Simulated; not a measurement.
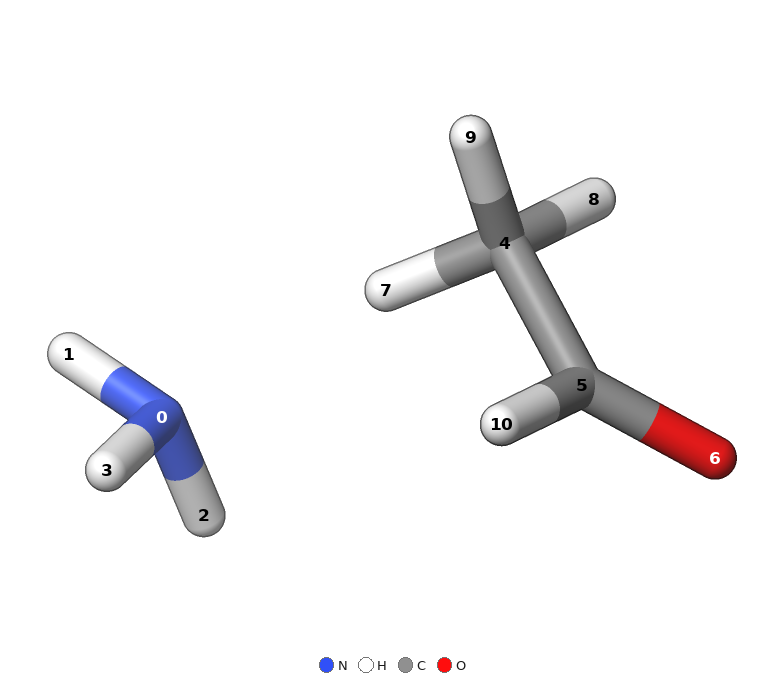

The structure as it stands in the input. Atoms are numbered from 0, in the order of the input.

Input file:

```yaml
crystal:
  periodic: [false, false, false]
  atoms:
    - {symbol: N, position_ang: [-0.286000, -0.140200, -2.023200]}
    - {symbol: H, position_ang: [-1.061400, -0.350800, -2.641700]}
    - {symbol: H, position_ang: [0.090900, 0.759300, -2.303300]}
    - {symbol: H, position_ang: [0.434100, -0.836600, -2.188200]}
    - {symbol: C, position_ang: [-0.505200, 0.024100, 1.149600]}
    - {symbol: C, position_ang: [0.921200, 0.181600, 1.543200]}
    - {symbol: O, position_ang: [1.406800, 1.141000, 2.074200]}
    - {symbol: H, position_ang: [-0.557000, -0.013900, 0.055600]}
    - {symbol: H, position_ang: [-1.102800, 0.852700, 1.521500]}
    - {symbol: H, position_ang: [-0.890000, -0.919900, 1.529500]}
    - {symbol: H, position_ang: [1.549400, -0.697200, 1.282900]}
basis:
  gaussian: {orbitals: def2-SVP}
hamiltonian: {xc: pbe, dispersion: d4}
relax: {f_tol: 0.03, max_steps: 250}
```

It was started with:

```sh
dft run in.yaml --threads 4 --pin off --events-out ev --progress --plain --max-ram 9574MiB
```

Output (its end):

```
1037 factors; their error is unknown
mean field -5713.55143075 eV, -209.9691422960 hartree, gradient 1.2e-5 eV, S^2 0.000000; 1 other end points of the search recorded, 0 dependent functions left out
the calculation of the forces begins
reference -5713.55146563 eV, -209.9691435776 hartree; 17, 17 occupied and 74, 74 virtual orbitals, 1037 factors
Total energy: -5713.66704836 eV, -209.9733911646 hartree
Atom 0 at    -0.270290    -0.158014    -2.116512 Å, force     0.009195    -0.004043    -0.016346 eV/Å
Atom 1 at    -1.119010    -0.326377    -2.674693 Å, force     0.004683     0.001910     0.006513 eV/Å
Atom 2 at     0.063480     0.772309    -2.406080 Å, force    -0.004303    -0.006583     0.004753 eV/Å
Atom 3 at     0.429522    -0.820344    -2.480433 Å, force    -0.010410     0.008513     0.006266 eV/Å
Atom 4 at    -0.496019     0.015276     1.212415 Å, force     0.014251     0.003615     0.003058 eV/Å
Atom 5 at     0.929742     0.184572     1.645848 Å, force     0.001382     0.003009    -0.008024 eV/Å
Atom 6 at     1.421100     1.203973     2.091433 Å, force    -0.006513    -0.007792    -0.000112 eV/Å
Atom 7 at    -0.507225    -0.083371     0.094078 Å, force     0.000581    -0.000333     0.003380 eV/Å
Atom 8 at    -1.106671     0.885130     1.521844 Å, force     0.001427    -0.004263    -0.001926 eV/Å
Atom 9 at    -0.916504    -0.929515     1.616721 Å, force    -0.004549     0.000728    -0.000467 eV/Å
Atom 10 at     1.571874    -0.743539     1.495479 Å, force    -0.005744     0.005240     0.002906 eV/Å
Dipole moment:    -0.273625    -0.364185    -0.794911 e Å
```

Cost: the run behind this (11 atoms in its input) took 12 s (wall time) on 4 threads of Arm Neoverse N1. The host was shared, and the program was a development build.
